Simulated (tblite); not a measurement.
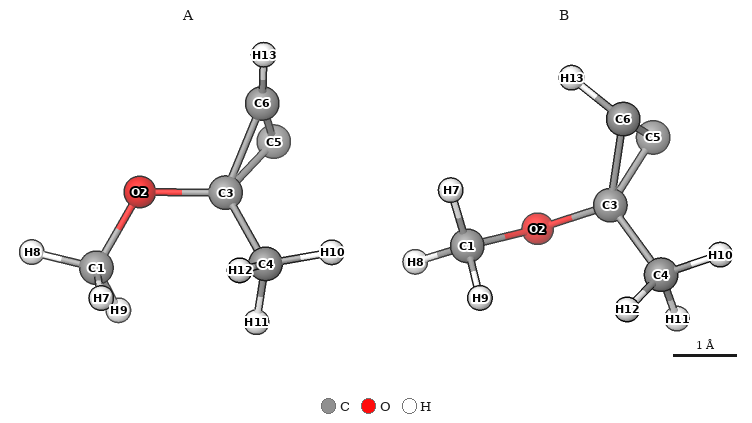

Two geometries of C5H7O (multiplicity 2), drawn at one scale. One is the start of a relaxation, the other its converged end. The picture is a ball-and-stick view, seen face on.

Computed with GFN2-xTB geometry optimisation, gas phase in tblite. 

Q: Which one is relaxed?

A: Structure A is the relaxed one. The atom that moves furthest after the best rigid fit is H7 (1.81 Å). By element the largest moves are H 1.81 Å, O 0.94 Å, C 0.54 Å. Some distances before and after: C3–C5 1.424 → 1.503 Å, C3–C6 1.515 → 1.560 Å, O2–C3 1.430 → 1.387 Å, C3–C4 1.488 → 1.505 Å. Among the angles between lasting bonds that change: C5–C6–H13 122.3° → 158.9°, C3–C6–H13 120.4° → 138.3°, O2–C3–C6 123.2° → 112.2°. Among other motions, torsion angles change about O2–C3 by about 100°. Over 142 geometry steps the energy falls by 98.7 kJ/mol. Cost: 0.49 s on 1 thread of Arm Neoverse V2 (shared host).
